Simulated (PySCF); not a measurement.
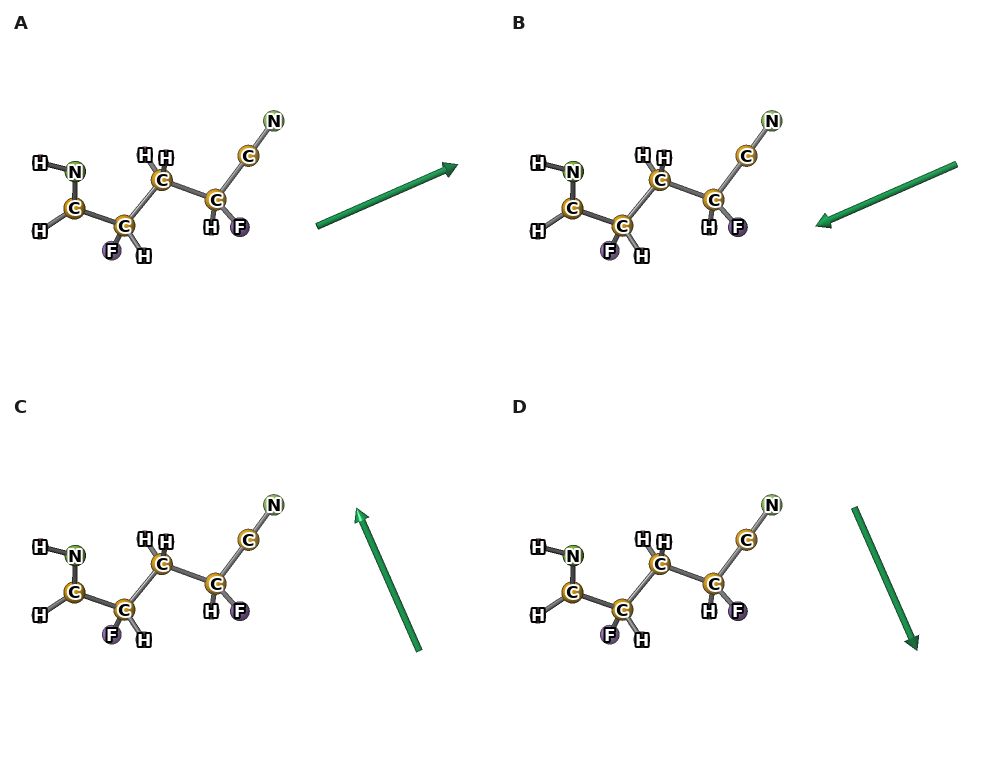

The same molecule four times, each with an arrow. Geometry: an end point of a reaction path computed with GFN2-xTB. Level of theory: PBE0/pcSseg-1, gas phase (PySCF 2.14.0).

### Which arrow points along the dipole moment, from the negative to the positive end?

B. The dipole moment is 4.63 D.

The PBE0/pcSseg-1 NMR shielding run behind this (15 atoms in its input) took 75 s on one thread (processor not recorded).
